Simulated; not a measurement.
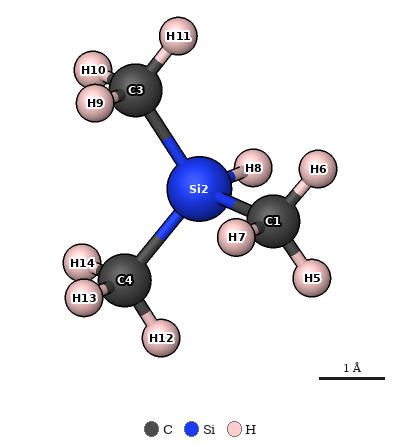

Fig. 1: The starting structure (ball-and-stick view, seen at a tilt; atoms are numbered from 1 in the order of the input). Bond lengths as drawn: C–H 1.09 Å, C–Si 1.87 Å and H–Si 1.49 Å.

Geometry relaxation of C$_{3}$H$_{10}$Si

The run: geometry relaxation of C$_{3}$H$_{10}$Si, SMILES C[SiH](C)C. Method and program: B3LYP/def2-SVP, RKS.

The geometry comes from this level: PBE0-D4/def2-TZVP. Figures and captions count atoms from 1; the log counts them from 0 in places.

## The input
```yaml
crystal:
  periodic: [false, false, false]
  atoms:
    - {symbol: C, position_ang: [-0.956800, 1.082600, -1.038400]}
    - {symbol: Si, position_ang: [-0.338800, -0.014600, 0.348900]}
    - {symbol: C, position_ang: [1.239400, 0.684100, 1.077800]}
    - {symbol: C, position_ang: [-0.051300, -1.756700, -0.277600]}
    - {symbol: H, position_ang: [-1.888100, 0.697200, -1.460900]}
    - {symbol: H, position_ang: [-1.145900, 2.098700, -0.683100]}
    - {symbol: H, position_ang: [-0.221600, 1.141300, -1.845900]}
    - {symbol: H, position_ang: [-1.379500, -0.059300, 1.420400]}
    - {symbol: H, position_ang: [2.029000, 0.733500, 0.322800]}
    - {symbol: H, position_ang: [1.601800, 0.063500, 1.901200]}
    - {symbol: H, position_ang: [1.081800, 1.694100, 1.464300]}
    - {symbol: H, position_ang: [-0.968800, -2.184000, -0.689800]}
    - {symbol: H, position_ang: [0.706900, -1.767300, -1.065700]}
    - {symbol: H, position_ang: [0.291900, -2.413100, 0.526000]}
basis:
  gaussian:
    orbitals: def2-SVP
hamiltonian:
  xc: {name: B3LYP}
relax: {}
```

Run as:
```bash
dft run in.yaml --threads 1 --pin off --max-ram 3480MiB --events-out events.jsonl --progress --plain --runs-dir runs
```

## Log
```
The last accepted step is kept in runs//last_step.txt (removed where the run ends without a failure and the disk answers)
Functional definition: B3LYP
  name "B3LYP"
  parameter a0 = 0.2
  parameter ax = 0.72
  parameter ac = 0.81
  exchange = (1 - a0 - ax)*slater_x + ax*b88_x + a0*exact_x
  correlation = (1 - ac)*vwn_rpa_c + ac*lyp_c
1213 factors; integrals over basis functions are off by at most 3.1e-4 eV
mean field evaluation 1: about -11135.8322 eV, gradient 7.3e1 eV
mean field evaluation 2: about -11130.6995 eV, gradient 8.1e1 eV
mean field evaluation 4: about -11148.5989 eV, gradient 1.5e0 eV
mean field evaluation 8: about -11148.6103 eV, gradient 4.6e-2 eV
mean field -11148.61029354 eV, -409.7038714882 hartree, gradient 5.0e-5 eV, S^2 0.000000; 0 other end points of the search recorded, 0 dependent functions left out
the calculation of the forces begins
reference -11148.61054555 eV, -409.7038807492 hartree; 21, 21 occupied and 89, 89 virtual orbitals, 1213 factors
relax step   1: F+E_penalty+E_count = -11148.61029354 eV  Δ(F+E_penalty+E_count) = +0.000e0 eV  max|allowed force component| = 3.051e-1 eV/Å  Δτ_max = 0.0000 Å  (23 SCF iters, accepted)
these checks for a lower state are left out or cut short: starts, cluster_reference, orbital_swaps, neighbouring_geometries, increment
1213 factors; integrals over basis functions are off by at most 3.2e-4 eV
mean field evaluation 16: about -11148.6264 eV, gradient 1.8e-3 eV
mean field -11148.63120735 eV, -409.7046400566 hartree, gradient 4.6e-5 eV, S^2 0.000000; 0 other end points of the search recorded, 0 dependent functions left out
the calculation of the forces begins
reference -11148.63146025 eV, -409.7046493502 hartree; 21, 21 occupied and 89, 89 virtual orbitals, 1213 factors
relax step   2: F+E_penalty+E_count = -11148.63120735 eV  Δ(F+E_penalty+E_count) = -2.091e-2 eV  max|allowed force component| = 9.849e-2 eV/Å  Δτ_max = 0.0169 Å  (23 SCF iters, accepted)
these checks for a lower state are left out or cut short: starts, cluster_reference, orbital_swaps, neighbouring_geometries, increment
1213 factors; integrals over basis functions are off by at most 3.2e-4 eV
mean field -11148.63096978 eV, -409.7046313259 hartree, gradient 4.6e-5 eV, S^2 0.000000; 0 other end points of the search recorded, 0 dependent functions left out
the calculation of the forces begins
reference -11148.63122267 eV, -409.7046406196 hartree; 21, 21 occupied and 89, 89 virtual orbitals, 1213 factors
relax step   3: F+E_penalty+E_count = -11148.63096978 eV  Δ(F+E_penalty+E_count) = +2.376e-4 eV  max|allowed force component| = 2.273e-1 eV/Å  Δτ_max = 0.0154 Å  (23 SCF iters, rejected (line search))
these checks for a lower state are left out or cut short: starts, cluster_reference, orbital_swaps, neighbouring_geometries, increment
1213 factors; integrals over basis functions are off by at most 3.2e-4 eV
mean field -11148.63384976 eV, -409.7047371632 hartree, gradient 4.0e-6 eV, S^2 0.000000; 0 other end points of the search recorded, 0 dependent functions left out
the calculation of the forces begins
reference -11148.63410304 eV, -409.7047464712 hartree; 21, 21 occupied and 89, 89 virtual orbitals, 1213 factors
relax step   4: F+E_penalty+E_count = -11148.63384976 eV  Δ(F+E_penalty+E_count) = -2.642e-3 eV  max|allowed force component| = 7.482e-3 eV/Å  Δτ_max = 0.0074 Å  (21 SCF iters, accepted)
1213 factors; integrals over basis functions are off by at most 3.2e-4 eV
mean field evaluation 32: about -11148.6338 eV, gradient 4.0e-6 eV
```

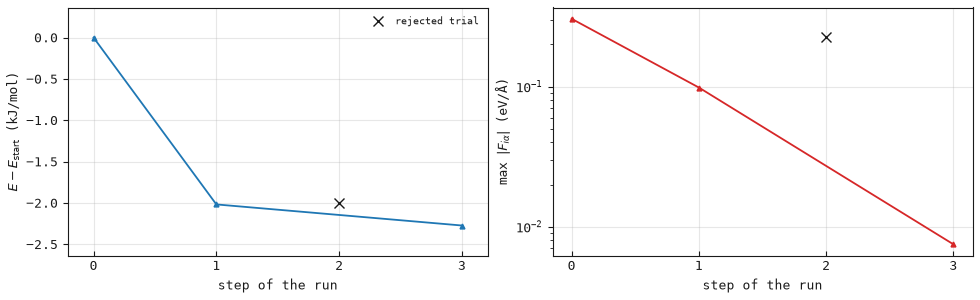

Fig. 2: Progress of the relaxation, step by step (the first geometry is step 0 here and step 1 in the log).

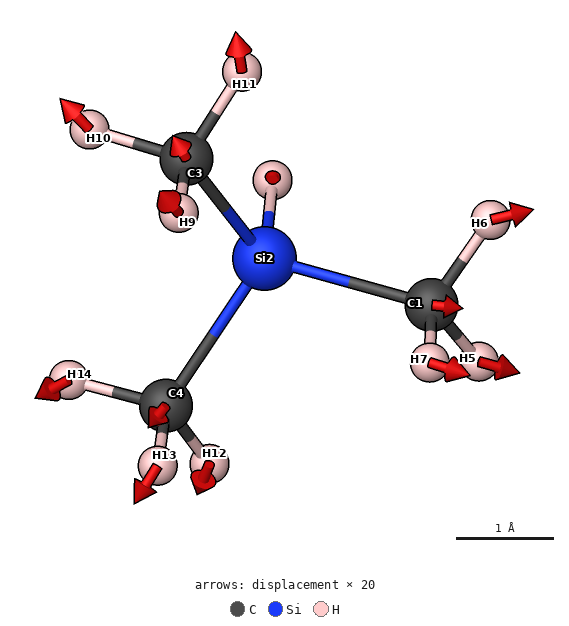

Fig. 3: The starting structure with the displacements as red arrows, magnified 20 times (ball-and-stick view, seen at a tilt). The two geometries are laid on each other by the best rigid fit. After 3 geometry steps the energy has fallen by 2.27 kJ/mol. Largest force component: 0.31 eV/Å at the start, 0.0075 eV/Å at the end. The line search rejected the trial step at point 2 (counted from 0) and went back. The largest moves after the best rigid fit, 0.024 Å, are those of H7, H9 and H13. Largest moves by element: H 0.024 Å, C 0.017 Å, Si 0.003 Å. Among the contacts that change: C1–Si2 1.874 → 1.891 Å, C1–H5 1.093 → 1.102 Å, Si2–H8 1.494 → 1.498 Å. (Atoms are counted from 1 in the order of the input.)

```
mean field -11148.63384976 eV, -409.7047371632 hartree, gradient 4.0e-6 eV, S^2 0.000000; 1 other end points of the search recorded, 0 dependent functions left out
the calculation of the forces begins
reference -11148.63410304 eV, -409.7047464712 hartree; 21, 21 occupied and 89, 89 virtual orbitals, 1213 factors
Total energy: -11148.63410304 eV, -409.7047464712 hartree
Atom 0 at    -0.966138     1.092959    -1.048152 Å, force    -0.003847     0.000507     0.002797 eV/Å
Atom 1 at    -0.341180    -0.014645     0.351273 Å, force    -0.002362    -0.000103     0.002402 eV/Å
Atom 2 at     1.251032     0.690556     1.088346 Å, force    -0.002568     0.000313     0.004064 eV/Å
Atom 3 at    -0.051998    -1.773501    -0.280021 Å, force    -0.003371    -0.001129     0.003262 eV/Å
Atom 4 at    -1.906225     0.704992    -1.473748 Å, force    -0.000486     0.001296    -0.002218 eV/Å
Atom 5 at    -1.158647     2.117560    -0.689616 Å, force    -0.000423     0.001512    -0.002054 eV/Å
Atom 6 at    -0.227547     1.155363    -1.864726 Å, force     0.001640     0.003093    -0.007066 eV/Å
Atom 7 at    -1.384655    -0.059485     1.425717 Å, force    -0.006272    -0.000277     0.006447 eV/Å
Atom 8 at     2.050288     0.742296     0.330244 Å, force     0.007482     0.001999    -0.001432 eV/Å
Atom 9 at     1.616046     0.065513     1.919911 Å, force     0.002421     0.000772     0.000609 eV/Å
Atom 10 at     1.092044     1.708894     1.479653 Å, force     0.002325     0.001031     0.000550 eV/Å
Atom 11 at    -0.977865    -2.205397    -0.694323 Å, force     0.000590    -0.002213    -0.001230 eV/Å
Atom 12 at     0.711854    -1.789008    -1.075316 Å, force     0.004034    -0.004549    -0.005066 eV/Å
Atom 13 at     0.292989    -2.436096     0.530759 Å, force     0.000839    -0.002251    -0.001067 eV/Å
Dipole moment:     0.083384     0.003584    -0.085860 e Å
```

## Trajectory as extended XYZ (Å, eV, eV/Å), 4 frames, from step=1 to step=4
```
14
Properties=species:S:1:pos:R:3:forces:R:3 step=1 energy=-11148.61029
C    -0.9568    1.0826   -1.0384    0.0158  -0.0258   0.0333
Si   -0.3388   -0.0146    0.3489   -0.1539  -0.0052   0.1568
C     1.2394    0.6841    1.0778   -0.0379  -0.0193  -0.0165
C    -0.0513   -1.7567   -0.2776   -0.0038   0.0415   0.0146
H    -1.8881    0.6972   -1.4609   -0.2793  -0.1007  -0.1348
H    -1.1459    2.0987   -0.6831   -0.0632   0.3051   0.0905
H    -0.2216    1.1413   -1.8459    0.2047   0.0286  -0.2459
H    -1.3795   -0.0593    1.4204   -0.0672  -0.0029   0.0696
H     2.0290    0.7335    0.3228    0.2438   0.0218  -0.2100
H     1.6018    0.0635    1.9012    0.1191  -0.1719   0.2480
H     1.0818    1.6941    1.4643   -0.0313   0.3011   0.1223
H    -0.9688   -2.1840   -0.6898   -0.2665  -0.1427  -0.1242
H     0.7069   -1.7673   -1.0657    0.2197  -0.0211  -0.2322
H     0.2919   -2.4131    0.5260    0.1000  -0.2084   0.2286
14
Properties=species:S:1:pos:R:3:forces:R:3 step=2 energy=-11148.63121
C    -0.9630    1.0891   -1.0443   -0.0017   0.0190  -0.0319
Si   -0.3391   -0.0146    0.3491   -0.0959  -0.0037   0.0985
C     1.2464    0.6881    1.0848    0.0350   0.0115   0.0040
C    -0.0520   -1.7673   -0.2788    0.0141  -0.0294  -0.0195
H    -1.9007    0.7025   -1.4696   -0.0752  -0.0288  -0.0348
H    -1.1547    2.1117   -0.6874   -0.0166   0.0816   0.0265
H    -0.2258    1.1511   -1.8590    0.0521   0.0103  -0.0680
H    -1.3826   -0.0594    1.4236   -0.0115  -0.0005   0.0118
H     2.0438    0.7396    0.3280    0.0680   0.0076  -0.0532
H     1.6114    0.0648    1.9142    0.0302  -0.0476   0.0665
H     1.0886    1.7043    1.4750   -0.0105   0.0811   0.0324
H    -0.9752   -2.1986   -0.6928   -0.0729  -0.0367  -0.0329
H     0.7104   -1.7824   -1.0724    0.0582  -0.0100  -0.0625
H     0.2926   -2.4288    0.5295    0.0267  -0.0544   0.0631
14
Properties=species:S:1:pos:R:3:forces:R:3 step=3 energy=-11148.63097 accepted=F
C    -0.9626    1.0919   -1.0497   -0.0565  -0.0236   0.0964
Si   -0.3498   -0.0150    0.3602    0.2204   0.0095  -0.2273
C     1.2523    0.6899    1.0846   -0.0980  -0.0160   0.0565
C    -0.0494   -1.7716   -0.2824   -0.0740   0.0305   0.0824
H    -1.9030    0.7020   -1.4718   -0.0165   0.0175  -0.0236
H    -1.1558    2.1148   -0.6874   -0.0137   0.0229  -0.0204
H    -0.2265    1.1570   -1.8681    0.0199  -0.0223   0.0212
H    -1.3921   -0.0598    1.4334   -0.0123  -0.0007   0.0128
H     2.0540    0.7432    0.3294   -0.0254  -0.0142  -0.0224
H     1.6133    0.0637    1.9166    0.0267   0.0096   0.0181
H     1.0894    1.7072    1.4762    0.0244   0.0159   0.0164
H    -0.9773   -2.2008   -0.6940   -0.0008  -0.0319  -0.0102
H     0.7137   -1.7911   -1.0780    0.0014   0.0361   0.0055
H     0.2939   -2.4314    0.5309    0.0043  -0.0331  -0.0055
14
Properties=species:S:1:pos:R:3:forces:R:3 step=4 energy=-11148.63385
C    -0.9661    1.0930   -1.0482   -0.0038   0.0005   0.0028
Si   -0.3412   -0.0146    0.3513   -0.0024  -0.0001   0.0024
C     1.2510    0.6906    1.0883   -0.0026   0.0003   0.0041
C    -0.0520   -1.7735   -0.2800   -0.0034  -0.0011   0.0033
H    -1.9062    0.7050   -1.4737   -0.0005   0.0013  -0.0022
H    -1.1586    2.1176   -0.6896   -0.0004   0.0015  -0.0021
H    -0.2275    1.1554   -1.8647    0.0016   0.0031  -0.0071
H    -1.3847   -0.0595    1.4257   -0.0063  -0.0003   0.0064
H     2.0503    0.7423    0.3302    0.0075   0.0020  -0.0014
H     1.6160    0.0655    1.9199    0.0024   0.0008   0.0006
H     1.0920    1.7089    1.4797    0.0023   0.0010   0.0006
H    -0.9779   -2.2054   -0.6943    0.0006  -0.0022  -0.0012
H     0.7119   -1.7890   -1.0753    0.0040  -0.0045  -0.0051
H     0.2930   -2.4361    0.5308    0.0008  -0.0023  -0.0011
```

## Results in brief

```csv
quantity,value
outcome,converged
total energy,−409.704746 hartree
basis functions,110
largest force,0.009 eV/Å
SCF solution under orbital rotations,stable
dipole moment,0.58 D
hardware,"1 thread of Arm Neoverse V1, 112 GiB of memory available, shared host"
wall time,29 s
peak memory,0.23 GiB
```
